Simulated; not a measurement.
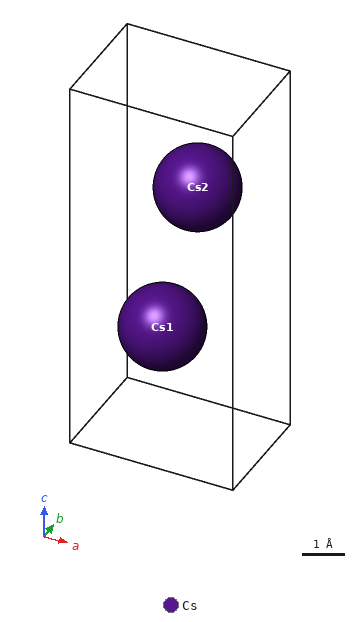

**Figure 1.** The structure as given in the input (spheres-only view of the cell of the calculation, seen slightly off an axis; atoms are numbered from 1 in the order of the input). An atom can appear more than once, as a periodic image.

Geometry relaxation of Cs

The run: geometry relaxation of Cs (P6₃/mmc, 2 atoms in the cell). Method and program: DFT, PBE, PAW with the program's default frozen-core files, scalar-relativistic, no spin polarisation.

The structure was built on a prototype by a generator; it need not be a known phase. It belongs to a series of runs on one base structure; here: bulk cell relaxed. Figures and captions count atoms from 1; the log counts them from 0 in places.

## The program's output
```
Engine: dft, x86_64-unknown-linux-gnu
Pseudopotentials: kind: paw
Pseudopotential: Cs, paw, valence charge 9, recommended cutoff 420 eV (normal), Cs.paw
Functional definition: PBE
  parameter kappa = 0.804
  parameter beta = 0.06672455060314922
  exchange = pbe_x(kappa = kappa, mu = beta*pi^2/3)
  correlation = pbe_c(beta = beta)
Crystal: 2 atoms, lattice volume = 233.098 Å³
Basis set: ecut = 420 eV, 4595 PW (Γ), exchange–correlation on 80×80×120 points (8 copies of the dense FFT grid, shifted against one another)
Bands: 13, of which v1, the nominal top of the filled ones, is band 9 counted from 1 (8 counted from 0)
Symmetry: 24 space group operations
Space group: P63/mmc (ITA 194), of the structure as read, at distance tolerance 6.2e-5 Å
k-points: 36 of 405
Non-local potential: Cs, projectors of the file, l = 0: 3, l = 1: 2, l = 2: 2, l = 3: 2
PAW form: soft (Blöchl's): semilocal exchange-correlation on the pseudo side does not see the compensation charge
PAW one-centre angular grid: Cs, 194 points (default); XC on 64 Gauss nodes
Initial density: superposition of atomic densities (neutral atoms: chi_scale 0, normalization atom), corrected by the library's trained network
Initial wavefunctions: pseudopotential atomic-orbital guess
Functional: x = pbe(κ = 0.804, μ = 0.2195149727645171), c = pbe(β = 0.06672455060314922)
SCF iter   1: F=—  HF=-11341.541804 eV  |F-HF|=—  |Δ(HF+E_count)|=         —  Δρ=3.39e-4  dr2=6.77e-4  ethr=1.77e-3  ⟨swp⟩=7.1  Hψ=3265  notcnv=0
preconditioner: auto → Kerker (q_TF=auto, 1.780 Å⁻¹)  [metal: Δε(μ)=0.054 eV  Ē_g=1.676 eV  σ=0.050 eV  W_gap=0.25  n_scr=22 (ndim 8)  ℏωp=3.4 eV  f_vac=0.000  D(μ)=2.15/eV (n_scr^D=2)]
SCF iter   2: F=—  HF=-11341.542037 eV  |F-HF|=—  |Δ(HF+E_count)|=   2.33e-4  Δρ=2.01e-4  dr2=3.47e-4  ethr=3.76e-6  ⟨swp⟩=2.5  Hψ=1113  notcnv=0
SCF iter   3: F=—  HF=-11341.542139 eV  |F-HF|=—  |Δ(HF+E_count)|=   1.03e-4  Δρ=9.28e-5  dr2=8.80e-5  ethr=1.93e-6  ⟨swp⟩=2.1  Hψ=592  notcnv=0
SCF iter   4: F=—  HF=-11341.542176 eV  |F-HF|=—  |Δ(HF+E_count)|=   3.71e-5  Δρ=2.98e-5  dr2=3.57e-6  ethr=4.89e-7  ⟨swp⟩=2.7  Hψ=771  notcnv=0
iter 5 did not close the SCF: its close was put off for the readings that it lacked (scf_convergence_deferred on its scf_iter line)
SCF iter   5: F=-11341.542181 eV  HF=-11341.542181 eV  |F-HF|=1.70e-7  |Δ(HF+E_count)|=   4.54e-6  Δρ=7.86e-6  dr2=9.80e-8  ethr=1.98e-8  ⟨swp⟩=2.8  Hψ=819  notcnv=0
SCF iter   6: F=-11341.542181 eV  HF=-11341.542181 eV  |F-HF|=1.00e-8  |Δ(HF+E_count)|=   1.87e-7  Δρ=2.15e-6  dr2=1.66e-8  ethr=5.45e-10  ⟨swp⟩=2.6  Hψ=1867  notcnv=0
SCF 1 converged in 6 iterations: F = -11341.542181 eV  dr2 = 1.66e-8
  greatest PAW one-centre occupation: 0.930 electrons in one spin orbital (limit 2), on the Cs atom at site 1 (counted from 0), in its partial waves of l = 0
relax step   1: F+E_penalty+E_count = -11341.54218095 eV  Δ(F+E_penalty+E_count) = +0.000e0 eV  max|allowed force component| = 6.939e-18 eV/Å  Δτ_max = 0.0000 Å  P = +0.011 GPa  Ω = 233.098 Å³  (6 SCF iters, dr2 threshold 1.00e-7 eV, accepted)
Initial density: handed on by an earlier stage of this run
Initial wavefunctions: pseudopotential atomic-orbital guess (no wavefunctions were taken with the density)
iter 1 solved again at ethr=3.81e-8 eV; its pass at ethr=3.10e-3 eV (dr2=6.86e-6 eV) is discarded
SCF iter   1: F=—  HF=-11341.542158 eV  |F-HF|=—  |Δ(HF+E_count)|=         —  Δρ=2.12e-6  dr2=1.68e-8  ethr=3.81e-8  ⟨swp⟩=4.1  Hψ=4931  notcnv=0
preconditioner: auto → Kerker (q_TF=auto, 1.780 Å⁻¹)  [metal: Δε(μ)=0.056 eV  Ē_g=1.676 eV  σ=0.050 eV  W_gap=0.26  n_scr=22 (ndim 8)  ℏωp=3.4 eV  f_vac=0.000  D(μ)=2.14/eV (n_scr^D=2)]
SCF iter   2: F=—  HF=-11341.542181 eV  |F-HF|=—  |Δ(HF+E_count)|=   2.29e-5  Δρ=1.39e-6  dr2=8.88e-9  ethr=9.36e-11  ⟨swp⟩=2.1  Hψ=756  notcnv=0
SCF iter   3: F=—  HF=-11341.542181 eV  |F-HF|=—  |Δ(HF+E_count)|=   6.72e-9  Δρ=3.73e-7  dr2=6.61e-10  ethr=4.94e-11  ⟨swp⟩=2.8  Hψ=824  notcnv=0
SCF iter   4: F=—  HF=-11341.542181 eV  |F-HF|=—  |Δ(HF+E_count)|=  3.80e-10  Δρ=1.42e-7  dr2=8.47e-11  ethr=3.67e-12  ⟨swp⟩=2.7  Hψ=725  notcnv=0
SCF iter   5: F=-11341.542181 eV  HF=-11341.542181 eV  |F-HF|=1.82e-12  |Δ(HF+E_count)|=  9.64e-11  Δρ=3.97e-8  dr2=1.08e-11  ethr=1.00e-12  ⟨swp⟩=6.3  Hψ=2022  notcnv=0
SCF 2 converged in 5 iterations: F = -11341.542181 eV  dr2 = 1.08e-11
relax step   2: F+E_penalty+E_count = -11341.54218096 eV  Δ(F+E_penalty+E_count) = -3.882e-9 eV  max|allowed force component| = 7.083e-18 eV/Å  Δτ_max = 0.0000 Å  P = +0.011 GPa  Ω = 233.098 Å³  stress off target by 4.28e-2 GPa  SCF on the basis re-selected at this cell (its energy is not comparable with the rows above)  (5 SCF iters)
```

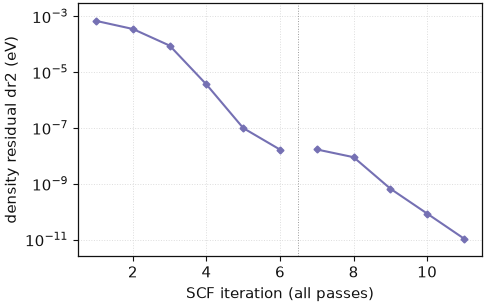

**Figure 2.** Convergence of the self-consistent field: density residual dr2 against the SCF iteration. The dotted lines part the SCF passes of the relaxation: geometry steps, rejected trials and re-solves on a re-selected basis. The passes take 6 and 5 iterations.

```
basis re-selected at this cell: Δ(F+E_penalty+E_count) = -3.882e-9 eV, ΔP = -0.000 GPa vs the last step (what re-selecting the basis moved, of the pressure what is left beyond the Pulay correction that the steps carried, after the strain that the cell walked since its last selection, with what the two solves' SCF thresholds leave and, on support functions, any second-order correction that the steps lacked; it is no measure of the basis error at this ecutwfc). This SCF's stress stands 4.28e-2 GPa from its target on what of the cell is left free (relax.cell.stress_tol is 5.00e-2 GPa) and its largest allowed force component is 7.08e-18 eV/Å (relax.f_tol is 5.00e-3 eV/Å): within both
SCF converged after 5 iterations
Free energy (F): -11341.542181 eV
Harris-Foulkes:  -11341.542181 eV  (|F-HF|=1.82e-12)
Internal energy: -11341.523744 eV  (E = F + TS)
E sigma→0 (E₀):  -11341.532963 eV
Entropy (-TS):   -0.018437 eV (-9.218 meV/atom)
Fermi energy:    2.183323 eV
--- Per-component energies (eV) ---
  E_band       = -185.363920
  E_kinetic    = 281.429938
  E_local      = -792.501684  (includes V_loc(G=0)·N_el)
  E_nonlocal   = 60.441144
  E_hartree    = 277.965749
  E_xc         = -345.706518
  E_vxc        = -249.020463  (∫ρ·V_xc dr)
  E_paw        = -10133.520049  (= ΣΔE_a)
  E_vpaw       = -41.644380  (= ΣTr[D̂ρ^β])
  E_aug_tail   = -0.000003  (compensation charges beyond the density's cutoff)
  E_ewald      = -689.632321
  E_smearing   = -0.018437  (= −TS)
  E_closure    = 0.000000  (closes the sum)
  Σ components = -11341.542181   (vs F -11341.542181, Δ=0.00e0)
--- Forces (eV/Å), atoms counted from 1 ---
  atom   1  Cs     0.00000000     0.00000000     0.00000000
  atom   2  Cs    -0.00000000    -0.00000000     0.00000000
  max |Σ_I F_I| component: 2.89e-19 eV/Å
--- Stress (GPa, compression-positive) ---
       -0.005034       0.000000       0.000000
        0.000000      -0.005034       0.000000
        0.000000       0.000000       0.042795
  P = ⅓ Tr σ = 0.0109 GPa (0.109 kbar)
--- Relaxed structure (1 steps of the walk, 1 accepted, 1 SCFs on fresh bases) ---
  F+E_penalty+E_count = -11341.54218096 eV   max|allowed force component| = 7.083e-18 eV/Å   (the final SCF, on the basis selected at the relaxed cell)
  cell:  # Å, volume = 233.0980 Å³
    - [5.497488130225049, 0.0, 0.0]
    - [-2.7487440651125246, 4.760964377778307, 0.0]
    - [0.0, 0.0, 8.905930771]
  atoms:
    - { symbol: Cs, position: [0.3333333333333333, 0.6666666666666666, 0.24999999999999997] }
    - { symbol: Cs, position: [0.6666666666666666, 0.3333333333333333, 0.7499999999999999] }
```

## Trajectory as extended XYZ (Å, eV, eV/Å), 2 frames, from step=1 to step=2
```
2
Lattice="5.4975 0.0000 0.0000 -2.7487 4.7610 0.0000 0.0000 0.0000 8.9059" Properties=species:S:1:pos:R:3:forces:R:3 step=1 energy=-11341.54218 pressure_GPa=0.01
Cs    0.0000    3.1740    2.2265    0.0000   0.0000   0.0000
Cs    2.7487    1.5870    6.6794    0.0000   0.0000   0.0000
2
Lattice="5.4975 0.0000 0.0000 -2.7487 4.7610 0.0000 0.0000 0.0000 8.9059" Properties=species:S:1:pos:R:3:forces:R:3 step=2 energy=-11341.54218 pressure_GPa=0.01
Cs    0.0000    3.1740    2.2265    0.0000   0.0000   0.0000
Cs    2.7487    1.5870    6.6794    0.0000   0.0000   0.0000
```

This output came from the following input.

## The input
```yaml
crystal:
  lattice:
    - [5.4974881302, 0.0, 0.0]
    - [-2.7487440651, 4.7609643778, 0.0]
    - [0.0, 0.0, 8.905930771]
  atoms:
    - { symbol: Cs, position: [0.3333333333, 0.6666666667, 0.25] }
    - { symbol: Cs, position: [0.6666666667, 0.3333333333, 0.75] }
kpoints:
  mp_grid: { grid: [9, 9, 5] }
scf:
  occupations: { method: fermi_dirac, width: 0.05 }
hamiltonian:
  xc: pbe
  pseudopotentials: { kind: paw }
output:
  forces: true
  stress: true
relax:
  f_tol: 0.005
  max_steps: 40
  cell: {}
```

Run as:
```bash
dft run input.yaml --threads 1 --pin off --max-ram 3584MiB --backend cpu --events-out ev --progress --plain --runs-dir out
```

## Key numbers

| quantity | value |
| --- | --- |
| outcome | converged |
| space group (tolerance 0.01 Å) | P6₃/mmc (194) |
| electrons treated | 18 |
| free energy | −11341.5422 eV |
| Fermi energy | 2.183 eV |
| pressure | 0.01 GPa |
| final volume | 233.10 Å³ |
| largest force (length of the vector) at the end | under 0.001 eV/Å |
| final cell | a = 5.497 Å, b = 5.497 Å, c = 8.906 Å, α = 90.00°, β = 90.00°, γ = 120.00° |
| hardware | 1 thread of Intel Xeon @ 2.90GHz (Ice Lake), 32 GiB of memory available, shared host |
| wall time | 11 s |
| peak memory | 0.52 GiB |
